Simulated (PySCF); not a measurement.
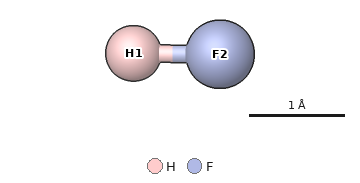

**Figure 1.** The input geometry (ball-and-stick view, seen on its broad side; atoms are numbered from 1 in the order of the input). Bond lengths as drawn: F–H 0.92 Å.

# Frequency calculation, with input and output: HF

The run: frequency calculation of HF. Method and program: RKS PBE0-D4/def2-TZVP, density fitting (PySCF 2.14.0).

The geometry comes from this level: PBE0-D4/def2-TZVP.

**Input**
```python
import json, numpy as np
from pyscf import gto, scf, dft, mp, cc
EV, BOHR = 27.211386245988, 0.529177210903
mol = gto.M(atom="""
H 1.714248 -0.587372 -1.243814
F 1.512282 -0.508276 -2.137954
""", basis="def2-tzvp", charge=0, spin=0, max_memory=8670, verbose=0)
def mean_field(mol, dm=None):
    mf = dft.RKS(mol, xc="pbe0").density_fit()
    mf.conv_tol = 1e-9; mf.grids.level = 4
    mf.kernel(dm0=dm)
    if not mf.converged: mf = mf.newton().run(mf.mo_coeff, mf.mo_occ)
    assert mf.converged
    return mf
def d4(mol):
    from pyscf.dispersion.dftd4 import DFTD4Dispersion
    real = gto.M(atom=[(mol.atom_pure_symbol(i), mol.atom_coord(i)) for i in range(2)], unit='B', charge=mol.charge, spin=None, basis='def2-svp', verbose=0)
    r = DFTD4Dispersion(real, xc="pbe0", atm=True).get_dispersion(grad=True); return r["energy"], r["gradient"]
def energy_and_gradient(mol, dm=None):
    mf = mean_field(mol, dm); e, g = d4(mol)
    return mf, (mf.e_tot + e) * EV, (mf.nuc_grad_method().kernel()[:2] + g) * EV / BOHR
out = {}
from pyscf.hessian import thermo
mf = mean_field(mol); n = mol.natm; h = mf.Hessian().kernel(); x0 = mol.atom_coords()
for i in range(n):
    for a in range(3):
        g = []
        for s in (1, -1):
            x = x0.copy(); x[i, a] += s * 0.005; g.append(d4(mol.set_geom_(x, unit='B', inplace=False))[1])
        h[i, :, a, :] += (g[0] - g[1]) / 0.01
for i in range(n): h[i, i] -= h[i].sum(0)  # translational sum rule: the analytic Hessian lacks the grid's response
w = thermo.harmonic_analysis(mol, h, imaginary_freq=False)['freq_wavenumber']; r = w[w > 0] * 1.239842e-4; T = [298.15, 498.15, 698.15, 898.15]
print("Vibrations: " + " ".join(f"{a:.2f}" for a in w) + f" cm⁻¹, zero-point energy {r.sum() / 2:.6f} eV")
A = [r.sum() / 2 + 8.617333e-5 * t * np.log(1 - np.exp(-r / 8.617333e-5 / t)).sum() for t in T]
out.update(energy=(mf.e_tot + d4(mol)[0]) * EV, converged=True, hessian=(h.transpose(0, 2, 1, 3).reshape(3 * n, -1) * EV / BOHR**2).round(5).tolist(), temperatures=T, free_energy=A)
out['s2'] = mf.spin_square()[0]; out['nelec'] = mol.nelec
print(f"Total energy {out['energy']:.6f} eV, <S^2> {out['s2']:.4f}")
json.dump(out, open("out.json", "w"), default=float)
```

Hardware: 4 threads of Arm Neoverse V2, 23 GiB of memory available, shared host.

Launch command:
```bash
OMP_NUM_THREADS=4 python run.py
```

**What the program printed**
```
Vibrations: 4152.01 cm⁻¹, zero-point energy 0.257392 eV
Total energy -2731.803863 eV, <S^2> 0.0000
```

**Results in brief**

- outcome: converged
- total energy: −2731.8039 eV
- wall time: 2.2 s (CPU time 5.2 s)
- peak memory: 0.42 GiB
